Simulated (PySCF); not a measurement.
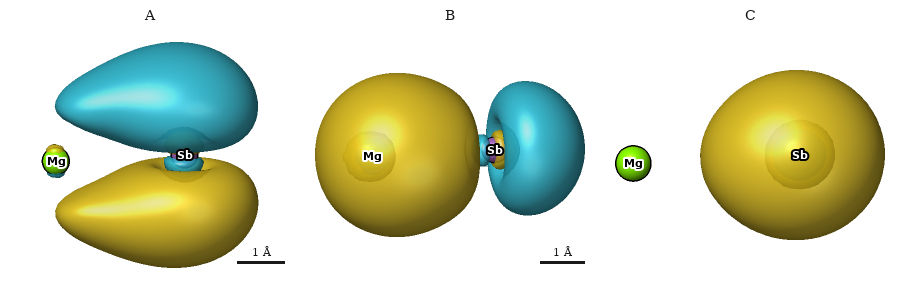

MgSb (quartet). Three frontier β-spin orbitals, each drawn at the value that holds 80 % of its norm (yellow and cyan are the two phases), in no order; of a degenerate pair one member is drawn.

Core potentials replace the inner electrons of Sb.

All numbers below come from PySCF 2.14.0, PBE0/def2-SVPD, non-relativistic Hamiltonian with scalar-relativistic core potentials where named, at a bond length of 2.884 Å.

### Label each orbital by symmetry, say whether it is occupied, and order them by energy.

Orbital C: σ, occupied in this spin, −12.73 eV; mainly on Sb (90 %).
Orbital B: σ, occupied in this spin, −6.19 eV; shared between the atoms (Mg 50 %, Sb 50 %).
Orbital A: π, empty in this spin, −2.77 eV; mainly on Sb (80 %).
